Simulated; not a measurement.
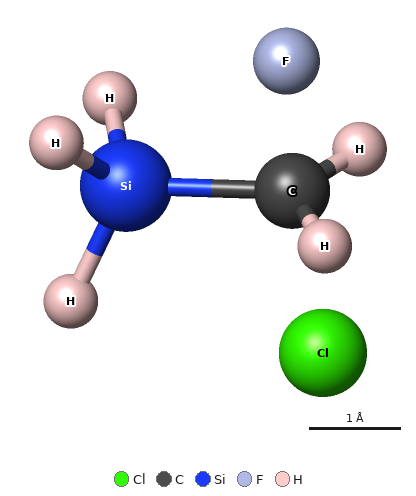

*The starting structure (ball-and-stick view, seen at a tilt).*

Bond lengths as drawn: C–H 1.07 Å, C–Si 1.88 Å and H–Si 1.46 to 1.47 Å.

## Geometry relaxation of CH₅ClFSi (charge −1)

System: CH₅ClFSi, charge −1.
Method: UKS LDA/6-31G*.

The input holds or restrains some coordinates. It belongs to a series of runs on one base structure; here: pulled along the bonds that form and break, towards end B.

**Input**
```yaml
crystal:
  periodic: [false, false, false]
  atoms:
    - { symbol: Cl, position_ang: [-1.8552, -1.3585, 0.5273] }
    - { symbol: C, position_ang: [-0.1359, 0.0033, 0.8564] }
    - { symbol: Si, position_ang: [0.2415, 0.0823, -0.9858] }
    - { symbol: F, position_ang: [1.2076, 1.0342, 1.3158] }
    - { symbol: H, position_ang: [-0.8488, 0.6664, 1.3091] }
    - { symbol: H, position_ang: [0.2423, -0.793, 1.468] }
    - { symbol: H, position_ang: [0.7433, 1.4232, -1.3183] }
    - { symbol: H, position_ang: [1.2926, -0.9005, -1.2865] }
    - { symbol: H, position_ang: [-0.8875, -0.1574, -1.886] }
total_charge: -1
magnetization:
  spin_polarized: true
basis:
  gaussian: { orbitals: "6-31G*" }
hamiltonian:
  xc: lda
relax:
  f_tol: 0.15
  max_steps: 25
  restrain:
    - { distance: [1, 3], at: 1.33, k: 30.0 }
    - { distance: [1, 0], at: 3.08, k: 30.0 }
```

Run as:
```bash
dft run input.yaml --threads 2 --pin off --max-ram 3072MiB --backend cpu --events-out ev --progress --plain --runs-dir out
```

**What the program printed**
```
The last accepted step is kept in [file] (removed where the run ends without a failure and the disk answers)
Engine: dft, aarch64-unknown-linux-gnu
Functional definition: SPW92
  exchange = slater_x
  correlation = pw_c
952 factors; their error is unknown
mean field evaluation 1: about -24132.4937 eV, gradient 1.9e1 eV
mean field evaluation 2: about -24129.3839 eV, gradient 3.4e1 eV
mean field evaluation 4: about -24134.2111 eV, gradient 2.0e0 eV
mean field evaluation 8: about -24134.2327 eV, gradient 6.1e-2 eV
mean field evaluation 16: about -24134.1723 eV, gradient 2.6e-5 eV
mean field -24134.17234382 eV, -886.9144749057 hartree, gradient 2.6e-5 eV, S^2 0.000000; 0 other end points of the search recorded, 0 dependent functions left out
the calculation of the forces begins
reference -24134.17237462 eV, -886.9144760378 hartree; 26, 26 occupied and 52, 52 virtual orbitals, 952 factors
relax step   1: F+E_penalty+E_count = -24134.17234382 eV  Δ(F+E_penalty+E_count) = +0.000e0 eV  max|allowed force component| = 1.831e0 eV/Å  E_restraint = 13.85479965 eV  max|allowed force component, restraints' pulls added| = 3.164e1 eV/Å  Δτ_max = 0.0000 Å  (26 SCF iters, accepted)
  distance C 1 - F 3 = 1.7546 Å
  distance C 1 - Cl 0 = 2.2178 Å
these checks for a lower state are left out or cut short: starts, cluster_reference, orbital_swaps, neighbouring_geometries, increment
952 factors; their error is unknown
mean field -24134.94802575 eV, -886.9429806911 hartree, gradient 8.4e-6 eV, S^2 0.000000; 0 other end points of the search recorded, 0 dependent functions left out
the calculation of the forces begins
reference -24134.94805693 eV, -886.9429818367 hartree; 26, 26 occupied and 52, 52 virtual orbitals, 952 factors
relax step   2: F+E_penalty+E_count = -24134.94802575 eV  Δ(F+E_penalty+E_count) = -7.757e-1 eV  max|allowed force component| = 1.784e0 eV/Å  E_restraint = 4.04657299 eV  max|allowed force component, restraints' pulls added| = 1.750e1 eV/Å  Δτ_max = 0.1949 Å  (34 SCF iters, accepted)
  distance C 1 - F 3 = 1.5289 Å
  distance C 1 - Cl 0 = 2.6002 Å
these checks for a lower state are left out or cut short: starts, cluster_reference, orbital_swaps, neighbouring_geometries, increment
952 factors; their error is unknown
mean field evaluation 32: about -24135.1490 eV, gradient 1.8e-5 eV
mean field -24135.14901209 eV, -886.9503668027 hartree, gradient 1.8e-5 eV, S^2 0.000000; 0 other end points of the search recorded, 0 dependent functions left out
the calculation of the forces begins
reference -24135.14904378 eV, -886.9503679672 hartree; 26, 26 occupied and 52, 52 virtual orbitals, 952 factors
relax step   3: F+E_penalty+E_count = -24135.14901209 eV  Δ(F+E_penalty+E_count) = -2.010e-1 eV  max|allowed force component| = 2.460e0 eV/Å  E_restraint = 0.27006207 eV  max|allowed force component, restraints' pulls added| = 3.049e0 eV/Å  Δτ_max = 0.1948 Å  (33 SCF iters, accepted)
  distance C 1 - F 3 = 1.3295 Å
  distance C 1 - Cl 0 = 2.9458 Å
these checks for a lower state are left out or cut short: starts, cluster_reference, orbital_swaps, neighbouring_geometries, increment
952 factors; their error is unknown
mean field -24135.29362585 eV, -886.9556812602 hartree, gradient 2.5e-5 eV, S^2 0.000000; 0 other end points of the search recorded, 0 dependent functions left out
the calculation of the forces begins
reference -24135.29365745 eV, -886.9556824218 hartree; 26, 26 occupied and 52, 52 virtual orbitals, 952 factors
relax step   4: F+E_penalty+E_count = -24135.29362585 eV  Δ(F+E_penalty+E_count) = -1.446e-1 eV  max|allowed force component| = 1.058e0 eV/Å  E_restraint = 0.03216604 eV  max|allowed force component, restraints' pulls added| = 8.039e-1 eV/Å  Δτ_max = 0.1669 Å  (28 SCF iters, accepted)
  distance C 1 - F 3 = 1.3763 Å
  distance C 1 - Cl 0 = 3.0785 Å
these checks for a lower state are left out or cut short: starts, cluster_reference, orbital_swaps, neighbouring_geometries, increment
952 factors; their error is unknown
mean field -24135.32739080 eV, -886.9569220995 hartree, gradient 1.8e-5 eV, S^2 0.000000; 0 other end points of the search recorded, 0 dependent functions left out
the calculation of the forces begins
reference -24135.32742230 eV, -886.9569232570 hartree; 26, 26 occupied and 52, 52 virtual orbitals, 952 factors
relax step   5: F+E_penalty+E_count = -24135.32739080 eV  Δ(F+E_penalty+E_count) = -3.376e-2 eV  max|allowed force component| = 1.111e0 eV/Å  E_restraint = 0.01897597 eV  max|allowed force component, restraints' pulls added| = 5.960e-1 eV/Å  Δτ_max = 0.1478 Å  (28 SCF iters, accepted)
  distance C 1 - F 3 = 1.3633 Å
  distance C 1 - Cl 0 = 3.0926 Å
these checks for a lower state are left out or cut short: starts, cluster_reference, orbital_swaps, neighbouring_geometries, increment
952 factors; their error is unknown
mean field -24135.37417490 eV, -886.9586413835 hartree, gradient 2.3e-5 eV, S^2 0.000000; 0 other end points of the search recorded, 0 dependent functions left out
the calculation of the forces begins
reference -24135.37420648 eV, -886.9586425438 hartree; 26, 26 occupied and 52, 52 virtual orbitals, 952 factors
relax step   6: F+E_penalty+E_count = -24135.37417490 eV  Δ(F+E_penalty+E_count) = -4.678e-2 eV  max|allowed force component| = 1.037e0 eV/Å  E_restraint = 0.01580422 eV  max|allowed force component, restraints' pulls added| = 7.132e-1 eV/Å  Δτ_max = 0.1961 Å  (28 SCF iters, accepted)
  distance C 1 - F 3 = 1.3576 Å
  distance C 1 - Cl 0 = 3.0971 Å
these checks for a lower state are left out or cut short: starts, cluster_reference, orbital_swaps, neighbouring_geometries, increment
952 factors; their error is unknown
mean field -24135.43080752 eV, -886.9607225938 hartree, gradient 2.4e-5 eV, S^2 0.000000; 0 other end points of the search recorded, 0 dependent functions left out
the calculation of the forces begins
reference -24135.43083872 eV, -886.9607237404 hartree; 26, 26 occupied and 52, 52 virtual orbitals, 952 factors
relax step   7: F+E_penalty+E_count = -24135.43080752 eV  Δ(F+E_penalty+E_count) = -5.663e-2 eV  max|allowed force component| = 9.941e-1 eV/Å  E_restraint = 0.01704248 eV  max|allowed force component, restraints' pulls added| = 6.888e-1 eV/Å  Δτ_max = 0.1956 Å  (27 SCF iters, accepted)
  distance C 1 - F 3 = 1.3580 Å
  distance C 1 - Cl 0 = 3.0987 Å
these checks for a lower state are left out or cut short: starts, cluster_reference, orbital_swaps, neighbouring_geometries, increment
952 factors; their error is unknown
mean field evaluation 64: about -24135.4737 eV, gradient 9.9e-4 eV
mean field -24135.47372011 eV, -886.9622996024 hartree, gradient 5.6e-6 eV, S^2 0.000000; 0 other end points of the search recorded, 0 dependent functions left out
the calculation of the forces begins
reference -24135.47375068 eV, -886.9623007260 hartree; 26, 26 occupied and 52, 52 virtual orbitals, 952 factors
relax step   8: F+E_penalty+E_count = -24135.47372011 eV  Δ(F+E_penalty+E_count) = -4.291e-2 eV  max|allowed force component| = 8.489e-1 eV/Å  E_restraint = 0.02544188 eV  max|allowed force component, restraints' pulls added| = 5.786e-1 eV/Å  Δτ_max = 0.1918 Å  (28 SCF iters, accepted)
  distance C 1 - F 3 = 1.3673 Å
  distance C 1 - Cl 0 = 3.0625 Å
these checks for a lower state are left out or cut short: starts, cluster_reference, orbital_swaps, neighbouring_geometries, increment
952 factors; their error is unknown
mean field -24135.46011216 eV, -886.9617995194 hartree, gradient 6.1e-6 eV, S^2 0.000000; 0 other end points of the search recorded, 0 dependent functions left out
the calculation of the forces begins
reference -24135.46014283 eV, -886.9618006466 hartree; 26, 26 occupied and 52, 52 virtual orbitals, 952 factors
relax step   9: F+E_penalty+E_count = -24135.46011216 eV  Δ(F+E_penalty+E_count) = +1.361e-2 eV  max|allowed force component| = 1.110e0 eV/Å  E_restraint = 0.01531349 eV  max|allowed force component, restraints' pulls added| = 4.733e-1 eV/Å  Δτ_max = 0.1991 Å  (27 SCF iters, rejected (line search))
  distance C 1 - F 3 = 1.3603 Å
  distance C 1 - Cl 0 = 3.0698 Å
these checks for a lower state are left out or cut short: starts, cluster_reference, orbital_swaps, neighbouring_geometries, increment
952 factors; their error is unknown
mean field -24135.49686663 eV, -886.9631502213 hartree, gradient 1.6e-5 eV, S^2 0.000000; 0 other end points of the search recorded, 0 dependent functions left out
the calculation of the forces begins
reference -24135.49689728 eV, -886.9631513476 hartree; 26, 26 occupied and 52, 52 virtual orbitals, 952 factors
relax step  10: F+E_penalty+E_count = -24135.49686663 eV  Δ(F+E_penalty+E_count) = -2.315e-2 eV  max|allowed force component| = 8.808e-1 eV/Å  E_restraint = 0.01639009 eV  max|allowed force component, restraints' pulls added| = 7.104e-2 eV/Å  Δτ_max = 0.0646 Å  (28 SCF iters, accepted)
  distance C 1 - F 3 = 1.3611 Å
  distance C 1 - Cl 0 = 3.0688 Å
952 factors; their error is unknown
mean field evaluation 96: about -24135.4969 eV, gradient 1.9e-4 eV
```

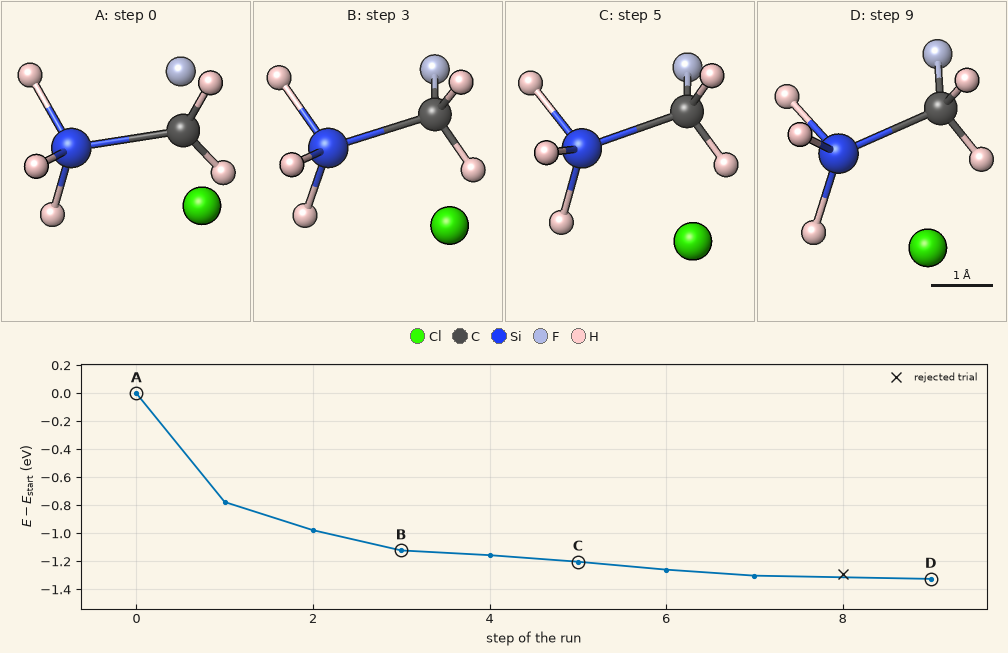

*Frames of the restrained relaxation (ball-and-stick view, seen at a tilt) above the curves, on which the letters mark them (the first geometry is step 0 here and step 1 in the log).*

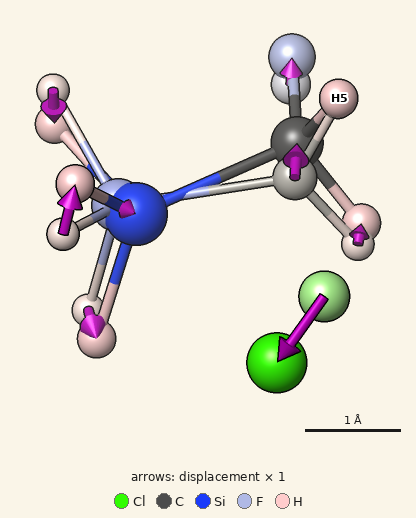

*Start (faint) and end (solid) with the displacements as pink arrows, at true length (ball-and-stick view, seen at a tilt). The two geometries are laid on each other by the best rigid fit.*

The energy falls by 1.325 eV in 9 geometry steps. Largest force component: 1.8 eV/Å at the start, 0.88 eV/Å at the end. The line search rejected the trial step at point 8 (counted from 0) and went back. The largest move after the best rigid fit is that of Cl1, 0.87 Å. Largest moves by element: Cl 0.87 Å, H 0.56 Å, C 0.49 Å, F 0.31 Å, Si 0.24 Å. Among the contacts that change: C2–F4 1.755 → 1.361 Å, Si3–H7 1.470 → 1.559 Å, Si3–H9 1.464 → 1.505 Å, C2–H5 1.074 → 1.113 Å. New bonds form: C2–F4 (1.75 → 1.36 Å). Among the angles that change: Si3–C2–H6 121.2° → 107.3°, Si3–C2–H5 121.3° → 108.1°, C2–Si3–H7 109.2° → 96.1°. (Atoms are counted from 1 in the order of the input.)

```
mean field -24135.49686663 eV, -886.9631502213 hartree, gradient 1.7e-5 eV, S^2 0.000000; 1 other end points of the search recorded, 0 dependent functions left out
the calculation of the forces begins
reference -24135.49689728 eV, -886.9631513476 hartree; 26, 26 occupied and 52, 52 virtual orbitals, 952 factors
Total energy: -24135.49689728 eV, -886.9631513476 hartree
Atom 0 at    -1.605456    -1.915834    -0.026303 Å, force     0.172627     0.251197     0.119113 eV/Å
Atom 1 at     0.154255     0.373502     1.012997 Å, force    -0.827744    -0.880808    -0.319835 eV/Å
Atom 2 at     0.080624    -0.055683    -0.851765 Å, force     0.028459    -0.021170    -0.071038 eV/Å
Atom 3 at     1.098739     1.299012     1.335513 Å, force     0.642006     0.632902     0.244291 eV/Å
Atom 4 at    -0.853871     0.724654     1.326307 Å, force    -0.002604    -0.024455     0.000692 eV/Å
Atom 5 at     0.322271    -0.576666     1.565413 Å, force     0.010708     0.033274     0.006968 eV/Å
Atom 6 at     1.062358     1.061104    -1.318706 Å, force    -0.011911    -0.003322     0.008219 eV/Å
Atom 7 at     0.848993    -1.248347    -1.356286 Å, force    -0.003855     0.002618     0.009032 eV/Å
Atom 8 at    -1.108011     0.338257    -1.687170 Å, force    -0.007685     0.009764     0.002559 eV/Å
Dipole moment:     0.390089     0.546252     0.352466 e Å
```

**Trajectory as extended XYZ (Å, eV, eV/Å), 10 frames, from step=1 to step=10**
```
9
Properties=species:S:1:pos:R:3:forces:R:3 step=1 energy=-24134.17234
Cl   -1.8552   -1.3585    0.5273   -1.2270  -1.0647  -0.3054
C    -0.1359    0.0033    0.8564    1.8307   1.5197  -0.2852
Si    0.2415    0.0823   -0.9858   -0.2375   0.1202   1.7484
F     1.2076    1.0342    1.3158   -0.4610  -0.5069  -0.6025
H    -0.8488    0.6664    1.3091   -0.4290   0.3394   0.2404
H     0.2423   -0.7930    1.4680    0.1994  -0.4688   0.2894
H     0.7433    1.4232   -1.3183    0.3481   0.6331  -0.3080
H     1.2926   -0.9005   -1.2865    0.5207  -0.4208  -0.2060
H    -0.8875   -0.1574   -1.8860   -0.5445  -0.1512  -0.5711
9
Properties=species:S:1:pos:R:3:forces:R:3 step=2 energy=-24134.94803
Cl   -1.9997   -1.4744    0.4978   -0.4016  -0.4236  -0.2072
C     0.0139    0.1225    0.8931    1.7838   1.4435   0.9390
Si    0.2433    0.0867   -0.9714   -0.7947  -0.4559   0.8880
F     1.1853    1.0152    1.3037   -0.5279  -0.4588  -0.4186
H    -0.8442    0.6721    1.3097   -0.1568  -0.3392  -0.2088
H     0.2484   -0.7889    1.4674   -0.4310  -0.0582  -0.3412
H     0.7475    1.4297   -1.3231    0.3738   0.5842  -0.2447
H     1.2973   -0.9040   -1.2884    0.4266  -0.2509  -0.1413
H    -0.8920   -0.1588   -1.8887   -0.2722  -0.0411  -0.2652
9
Properties=species:S:1:pos:R:3:forces:R:3 step=3 energy=-24135.14901
Cl   -2.1147   -1.5693    0.4680    0.0611  -0.0575  -0.1350
C     0.1612    0.2397    0.9430   -2.4601  -1.8611   0.0323
Si    0.2248    0.0754   -0.9524   -0.4873  -0.3028   0.5858
F     1.1808    1.0136    1.3023    2.1051   1.6470   0.8547
H    -0.8395    0.6549    1.2976    0.7086  -0.3121  -0.3582
H     0.2306   -0.7819    1.4493   -0.1741   0.7531  -0.5780
H     0.7534    1.4327   -1.3257    0.2513   0.2561  -0.2030
H     1.3035   -0.9058   -1.2899    0.2271  -0.1063  -0.1047
H    -0.9002   -0.1594   -1.8924   -0.2318  -0.0163  -0.0939
9
Properties=species:S:1:pos:R:3:forces:R:3 step=4 energy=-24135.29363
Cl   -2.1069   -1.6736    0.3380    0.2970   0.1305  -0.0248
C     0.1841    0.2813    0.9754   -1.0577  -0.8364  -0.2010
Si    0.1859    0.0638   -0.9155    0.0267  -0.0526   0.0986
F     1.2493    1.0623    1.3621    0.2707   0.2574   0.2239
H    -0.8095    0.6847    1.2972    0.3711   0.1166  -0.0035
H     0.2058   -0.7413    1.4345    0.1395   0.3551  -0.1029
H     0.7941    1.3889   -1.3672    0.0384   0.0482  -0.0588
H     1.2686   -0.9203   -1.2855   -0.0190  -0.0858   0.0032
H    -0.9716   -0.1457   -1.8390   -0.0666   0.0670   0.0653
9
Properties=species:S:1:pos:R:3:forces:R:3 step=5 energy=-24135.32739
Cl   -2.0140   -1.7576    0.2596    0.2976   0.1450   0.0070
C     0.1771    0.3015    0.9828   -1.1110  -0.8020  -0.3861
Si    0.1762    0.0659   -0.9047   -0.0606  -0.1987  -0.0465
F     1.2449    1.0549    1.3711    0.7384   0.5894   0.3485
H    -0.7922    0.7407    1.3059    0.1026   0.1050   0.0205
H     0.1873   -0.7081    1.4475    0.0586   0.0597  -0.0377
H     0.8300    1.3659   -1.3891    0.0555  -0.0187   0.0194
H     1.2072   -0.9807   -1.2729   -0.0868   0.0256   0.0155
H    -1.0166   -0.0825   -1.7999    0.0057   0.0946   0.0595
9
Properties=species:S:1:pos:R:3:forces:R:3 step=6 energy=-24135.37418
Cl   -1.8716   -1.8786    0.1999    0.3107   0.2129  -0.0294
C     0.1583    0.3264    0.9807   -1.0258  -0.6366  -0.3915
Si    0.1480    0.0505   -0.8984   -0.0323  -0.2250  -0.1367
F     1.2210    1.0772    1.3679    1.0370   0.7515   0.3551
H    -0.7881    0.7994    1.3065   -0.1390   0.0161   0.0139
H     0.1774   -0.6674    1.4586   -0.0462  -0.1924   0.0664
H     0.9224    1.3028   -1.3679   -0.0534  -0.0946   0.0047
H     1.1130   -1.0605   -1.2739   -0.2016   0.0908   0.0150
H    -1.0805    0.0503   -1.7734    0.1506   0.0774   0.1025
9
Properties=species:S:1:pos:R:3:forces:R:3 step=7 energy=-24135.43081
Cl   -1.7322   -1.9181    0.0686    0.2956   0.2326   0.0558
C     0.1596    0.3521    1.0011   -0.9941  -0.6522  -0.3563
Si    0.1235    0.0143   -0.8689   -0.2603  -0.2312  -0.4067
F     1.2065    1.1332    1.3728    0.9620   0.6984   0.3307
H    -0.7943    0.8233    1.3167   -0.0992  -0.0430  -0.0002
H     0.1954   -0.6338    1.5003   -0.0194  -0.1063   0.0823
H     0.9503    1.2286   -1.3750    0.0132  -0.1208   0.0852
H     1.0054   -1.1525   -1.2774   -0.1479   0.1732   0.0419
H    -1.1144    0.1529   -1.7382    0.2502   0.0492   0.1674
9
Properties=species:S:1:pos:R:3:forces:R:3 step=8 energy=-24135.47372
Cl   -1.5686   -1.9398   -0.0280    0.1313   0.2704   0.1074
C     0.1542    0.3703    1.0086   -0.8489  -0.6433  -0.0474
Si    0.0684   -0.0521   -0.8498   -0.2002   0.0026  -0.5786
F     1.1395    1.2565    1.3451    0.5675   0.4292   0.1442
H    -0.8340    0.7858    1.3204    0.0662  -0.1578  -0.0083
H     0.2771   -0.5933    1.5580   -0.0229   0.1723  -0.0413
H     1.0443    1.0875   -1.3143   -0.1279  -0.1230   0.0129
H     0.8745   -1.2547   -1.3143   -0.1221   0.2286   0.0050
H    -1.1556    0.3398   -1.7256    0.5570  -0.1790   0.4062
9
Properties=species:S:1:pos:R:3:forces:R:3 step=9 energy=-24135.46011 accepted=F
Cl   -1.6528   -1.8869   -0.0422    0.2260   0.2170   0.0753
C     0.1304    0.3750    1.0197   -0.4618  -1.1103  -0.7032
Si    0.0824   -0.0978   -0.8538   -0.1196   0.4175   0.4733
F     1.0228    1.3779    1.2389    0.5580   0.7113   0.4784
H    -0.8778    0.6443    1.3978   -0.0409   0.0187  -0.1168
H     0.4186   -0.5532    1.5622    0.0277   0.0811   0.1088
H     1.0946    1.0162   -1.2662    0.0516  -0.0805  -0.0298
H     0.8358   -1.2723   -1.3821    0.0580  -0.2419  -0.0397
H    -1.0540    0.3968   -1.6743   -0.2990  -0.0128  -0.2463
9
Properties=species:S:1:pos:R:3:forces:R:3 step=10 energy=-24135.49687
Cl   -1.6055   -1.9158   -0.0263    0.1726   0.2512   0.1191
C     0.1543    0.3735    1.0130   -0.8277  -0.8808  -0.3198
Si    0.0806   -0.0557   -0.8518    0.0285  -0.0212  -0.0710
F     1.0987    1.2990    1.3355    0.6420   0.6329   0.2443
H    -0.8539    0.7247    1.3263   -0.0026  -0.0245   0.0007
H     0.3223   -0.5767    1.5654    0.0107   0.0333   0.0070
H     1.0624    1.0611   -1.3187   -0.0119  -0.0033   0.0082
H     0.8490   -1.2483   -1.3563   -0.0039   0.0026   0.0090
H    -1.1080    0.3383   -1.6872   -0.0077   0.0098   0.0026
```

**Key numbers**

```tsv
quantity	value
outcome	converged under the restraints of the input
total energy	−24135.4969 eV
mean-field energy	−24135.4969 eV
largest force (length of the vector) at the end, held atoms and coordinates included	1.250 eV/Å
hardware	2 threads of Arm Neoverse N1, 24 GiB of memory available, shared host
wall time	24 s (CPU time 46 s)
peak memory	0.16 GiB
```
